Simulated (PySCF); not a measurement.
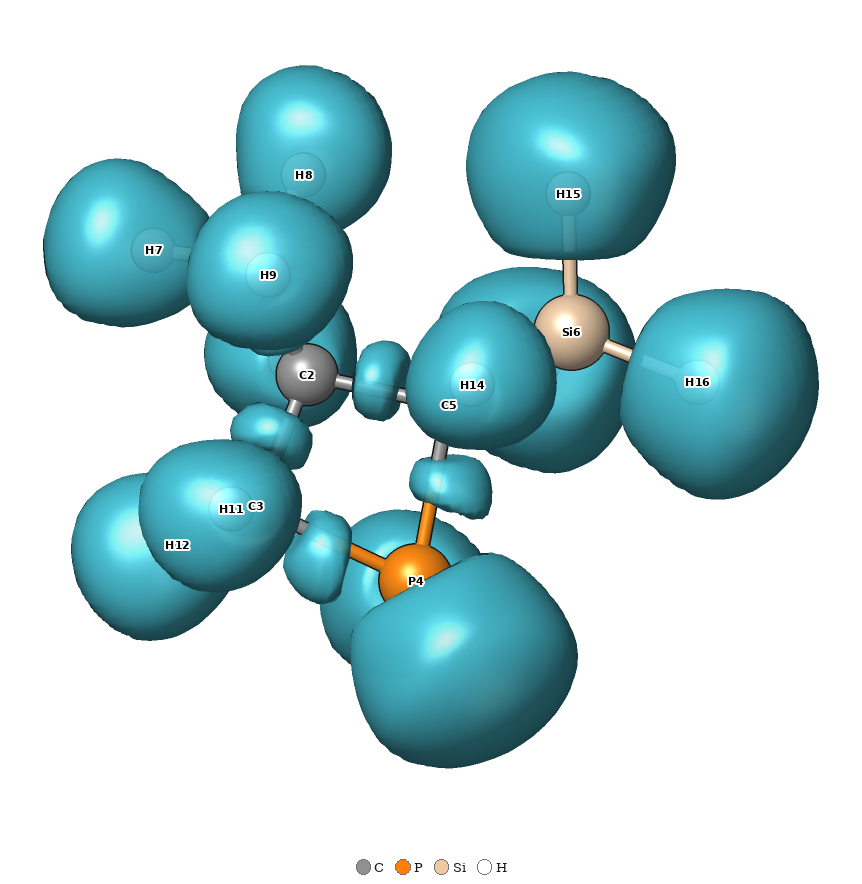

C4H11PSi. Isosurface of the electron localisation function at 0.8 (cyan), seen at a tilt. Core shells and regions of very low density are left out.

Geometry: GFN2-xTB.

Method: PBE0/pcSseg-1, SCF density, gas phase, non-relativistic in PySCF 2.14.0.

```yaml
atoms:
  - { symbol: C, position_ang: [-1.2576, 1.4646, 0.0134] }
  - { symbol: C, position_ang: [-0.6281, 0.1205, -0.3052] }
  - { symbol: C, position_ang: [-1.4696, -1.1182, 0.0357] }
  - { symbol: P, position_ang: [0.0501, -2.0668, 0.5841] }
  - { symbol: C, position_ang: [0.5885, -0.2644, 0.5603] }
  - { symbol: Si, position_ang: [2.3208, 0.1834, -0.0715] }
  - { symbol: H, position_ang: [-2.1376, 1.6315, -0.6052] }
  - { symbol: H, position_ang: [-0.5453, 2.2661, -0.1727] }
  - { symbol: H, position_ang: [-1.5589, 1.5073, 1.0588] }
  - { symbol: H, position_ang: [-0.3520, 0.0950, -1.3646] }
  - { symbol: H, position_ang: [-2.1190, -0.9393, 0.8955] }
  - { symbol: H, position_ang: [-2.0595, -1.5562, -0.7684] }
  - { symbol: H, position_ang: [0.4835, -2.3299, -0.7305] }
  - { symbol: H, position_ang: [0.4438, 0.1143, 1.5787] }
  - { symbol: H, position_ang: [2.4271, 1.6440, -0.1199] }
  - { symbol: H, position_ang: [3.3302, -0.3774, 0.8239] }
  - { symbol: H, position_ang: [2.4766, -0.3623, -1.4225] }
```

Question: What do the ELF domains correspond to?

Answer: The ELF exceeds this value in three regions between bonded C–C atoms (shared pairs), two regions between bonded C–P atoms (shared pairs), one region between bonded C–Si atoms (shared pairs), eleven regions around hydrogen nuclei and one lobe on P, pointing away from the bonds (lone pairs).

Values along some short contacts:
C–C (1.52 Å): the ELF peaks at about 0.95 between the atoms (localised, covalent bonding). C–P (1.87 Å): the ELF peaks at about 0.95 between the atoms (a shared electron pair).

The PBE0/pcSseg-1 NMR shielding run behind this (17 atoms in its input) took 86 s on one thread (processor not recorded).
